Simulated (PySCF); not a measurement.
# Geometry relaxation, with input and output: SiClF4 (charge −1)

The run: geometry relaxation of SiClF4, charge −1, SMILES F[Si-](F)(F)(F)Cl. Method and program: PBE0-D3(BJ)/def2-SVP geometry optimisation from the GFN2-xTB point and Hessian, gas phase (PySCF 2.14.0).

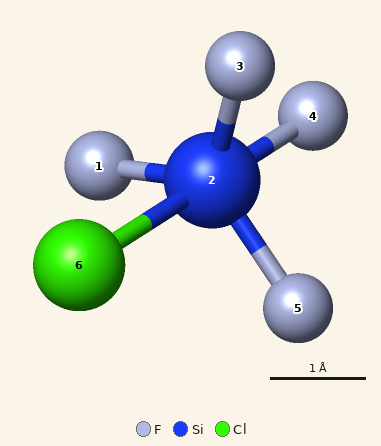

**Figure 1.** The structure as given in the input (ball-and-stick view, seen at a tilt; atoms are numbered from 1 in the order of the input).

The input:
```
{"job": {"xc": "PBE0", "basis": "def2-SVP", "kind": "refine"}, "charge": -1, "multiplicity": 1}
F     -0.594164    -1.511492    -0.027297
Si     0.013453    -0.010270     0.078693
F      1.613663     0.228443    -0.049635
F      0.177926    -0.197941     1.706758
F     -0.977905     1.250035     0.329722
Cl    -0.203389     0.237530    -2.070728
```

The first line tells a small driver script what to run in PySCF; the rest is the geometry in Å.

Run on 1 CPU thread, shared host.

Launch command:
```bash
OMP_NUM_THREADS=1 python <driver script> task.json out
```

Output:
```
step      E/eV     max force
  0    -31244.51501   0.9978
  1    -31244.55797   0.3073
  2    -31244.56310   0.0819
  3    -31244.55801   0.2395
  4    -31244.56450   0.0355
  5    -31244.56403   0.0380
  6    -31244.56458   0.0121
```

Trajectory as extended XYZ (Å, eV, eV/Å), 7 frames, from step=0 to step=6:
```
6
Properties=species:S:1:pos:R:3:forces:R:3 step=0 energy=-31244.51501
F    -0.5942   -1.5115   -0.0273   -0.2840  -0.5980  -0.2990
Si    0.0135   -0.0103    0.0787    0.0200  -0.0240   0.1900
F     1.6137    0.2284   -0.0496    0.6490   0.1170  -0.3050
F     0.1779   -0.1979    1.7068    0.0990  -0.1080   0.9870
F    -0.9779    1.2500    0.3297   -0.4410   0.5640  -0.1360
Cl   -0.2034    0.2375   -2.0707   -0.0430   0.0480  -0.4370
6
Properties=species:S:1:pos:R:3:forces:R:3 step=1 energy=-31244.55797
F    -0.5948   -1.5250   -0.0481    0.0380   0.1120   0.1160
Si    0.0168   -0.0122    0.1143   -0.0260   0.0120  -0.3060
F     1.6303    0.2182   -0.0720   -0.1210  -0.0170   0.1210
F     0.1831   -0.1958    1.7676   -0.0190   0.0210  -0.2040
F    -0.9980    1.2622    0.3136    0.1080  -0.1070   0.0780
Cl   -0.2078    0.2489   -2.1079    0.0200  -0.0210   0.1960
6
Properties=species:S:1:pos:R:3:forces:R:3 step=2 energy=-31244.56310
F    -0.6205   -1.5224   -0.0417    0.0480   0.0520   0.0000
Si    0.0168   -0.0168    0.0983   -0.0060   0.0520   0.0630
F     1.6257    0.2603   -0.0610   -0.0370  -0.0690  -0.0060
F     0.1874   -0.2173    1.7486   -0.0060  -0.0020  -0.0620
F    -0.9784    1.2664    0.3201   -0.0020  -0.0260  -0.0030
Cl   -0.2014    0.2261   -2.0967    0.0030  -0.0080   0.0080
6
Properties=species:S:1:pos:R:3:forces:R:3 step=3 energy=-31244.55801
F    -0.5702   -1.5260   -0.0395   -0.1020  -0.0610  -0.0560
Si    0.0131   -0.0031    0.0924    0.0670  -0.1280   0.1910
F     1.6342    0.1784   -0.0675    0.0140   0.1030  -0.0500
F     0.1764   -0.1729    1.7442    0.0110   0.0110   0.0910
F    -1.0144    1.2554    0.3208    0.0170   0.0450  -0.0580
Cl   -0.2096    0.2646   -2.0829   -0.0070   0.0300  -0.1180
6
Properties=species:S:1:pos:R:3:forces:R:3 step=4 energy=-31244.56450
F    -0.6050   -1.5206   -0.0410   -0.0050  -0.0160  -0.0020
Si    0.0165   -0.0121    0.1005   -0.0230   0.0010  -0.0270
F     1.6282    0.2286   -0.0654    0.0260  -0.0030  -0.0010
F     0.1868   -0.1997    1.7496   -0.0020  -0.0020   0.0180
F    -0.9952    1.2579    0.3190    0.0050   0.0200   0.0040
Cl   -0.2017    0.2423   -2.0952    0.0000  -0.0010   0.0070
6
Properties=species:S:1:pos:R:3:forces:R:3 step=5 energy=-31244.56403
F    -0.5854   -1.5310   -0.0451   -0.0340   0.0150   0.0080
Si    0.0129   -0.0124    0.1003    0.0340   0.0010  -0.0120
F     1.6249    0.2262   -0.0636    0.0170  -0.0010   0.0000
F     0.1727   -0.2007    1.7508   -0.0040  -0.0020   0.0040
F    -0.9809    1.2731    0.3184   -0.0100  -0.0140   0.0000
Cl   -0.2145    0.2411   -2.0932   -0.0030   0.0000  -0.0010
6
Properties=species:S:1:pos:R:3:forces:R:3 step=6 energy=-31244.56458
F    -0.6002   -1.5239   -0.0423   -0.0060   0.0060   0.0010
Si    0.0157   -0.0122    0.0996    0.0020  -0.0020   0.0080
F     1.6285    0.2289   -0.0647   -0.0080  -0.0090   0.0010
F     0.1824   -0.2004    1.7498    0.0010   0.0000  -0.0050
F    -0.9911    1.2626    0.3190    0.0090   0.0030  -0.0010
Cl   -0.2057    0.2413   -2.0939    0.0020   0.0010  -0.0040
```

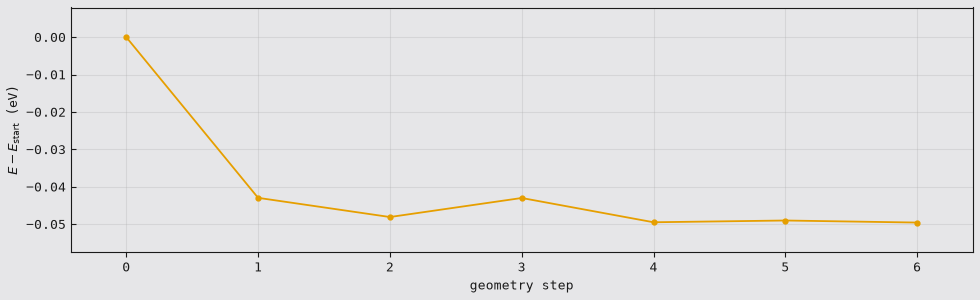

**Figure 2.** Progress of the relaxation, step by step (steps are counted from 0).

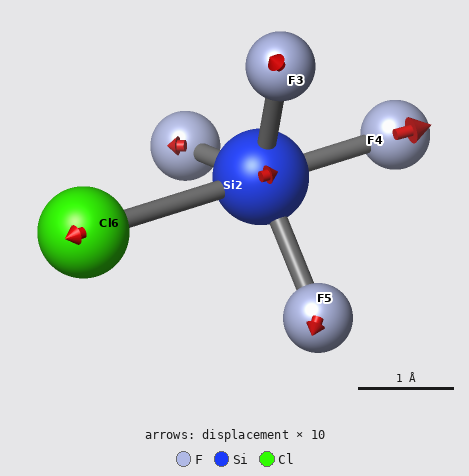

**Figure 3.** The starting structure with the displacements as red arrows, magnified 10 times (ball-and-stick view, seen at a tilt). The two geometries are laid on each other by the best rigid fit. After 6 geometry steps the energy has fallen by 0.050 eV. The largest force component goes from 0.99 to 0.009 eV/Å. The largest move after the best rigid fit is that of F4, 0.043 Å. By element the largest moves are F 0.043 Å, Cl 0.024 Å, Si 0.021 Å. Distances before and after: Si2–Cl6 2.174 → 2.219 Å, Si2–F4 1.647 → 1.669 Å, F1–Si2 1.623 → 1.639 Å. (Atoms are counted from 1 in the order of the input.)

Summary:

```tsv
quantity	value
outcome	converged
total energy	−1148.216579 hartree
wall time	29 s
peak memory	0.47 GiB
```

Hardware used: one thread of Arm Neoverse V1. The machine was shared with other jobs.
